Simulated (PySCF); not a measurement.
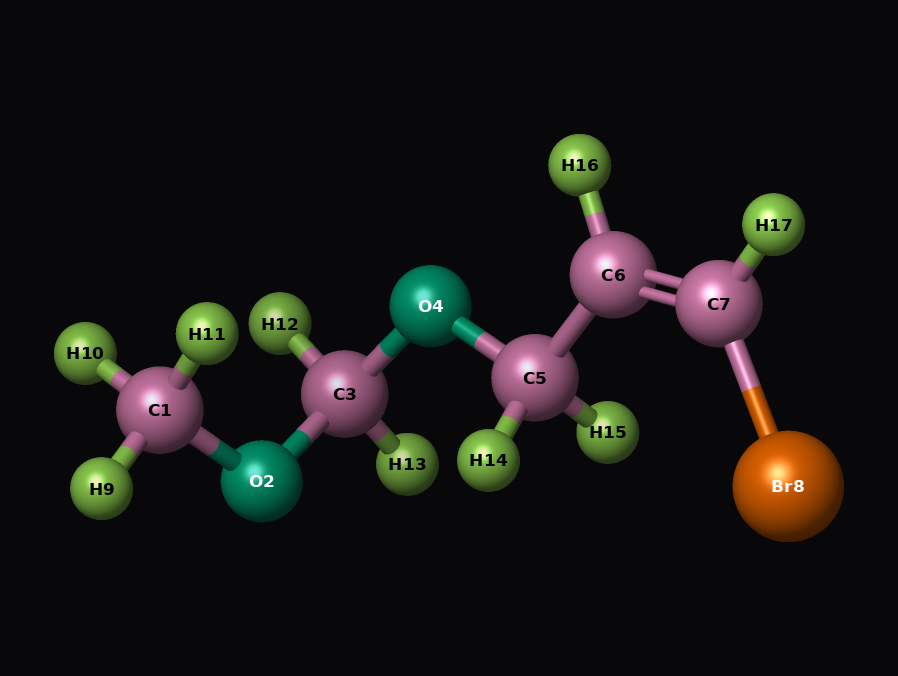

Numbered structure. The geometry was computed by an optimisation with PBE0-D3(BJ)/def2-SVP. No frequency run is at hand to confirm it as a minimum.

Which atoms are bonded, and how long are the bonds?

| bond | length (Å) | order |
| --- | --- | --- |
| C1–O2 | 1.402 | single |
| C1–H9 | 1.098 | single |
| C1–H10 | 1.107 | single |
| C1–H11 | 1.104 | single |
| O2–C3 | 1.385 | single |
| C3–O4 | 1.389 | single |
| C3–H12 | 1.107 | single |
| C3–H13 | 1.106 | single |
| O4–C5 | 1.405 | single |
| C5–C6 | 1.491 | single |
| C5–H14 | 1.107 | single |
| C5–H15 | 1.111 | single |
| C6–C7 | 1.331 | double |
| C6–H16 | 1.096 | single |
| C7–Br8 | 1.882 | single |
| C7–H17 | 1.091 | single |

Cost: the PBE0-D3(BJ)/def2-SVP geometry optimisation behind this (17 atoms in its input) needed 3 min of wall time on one thread (processor not recorded).
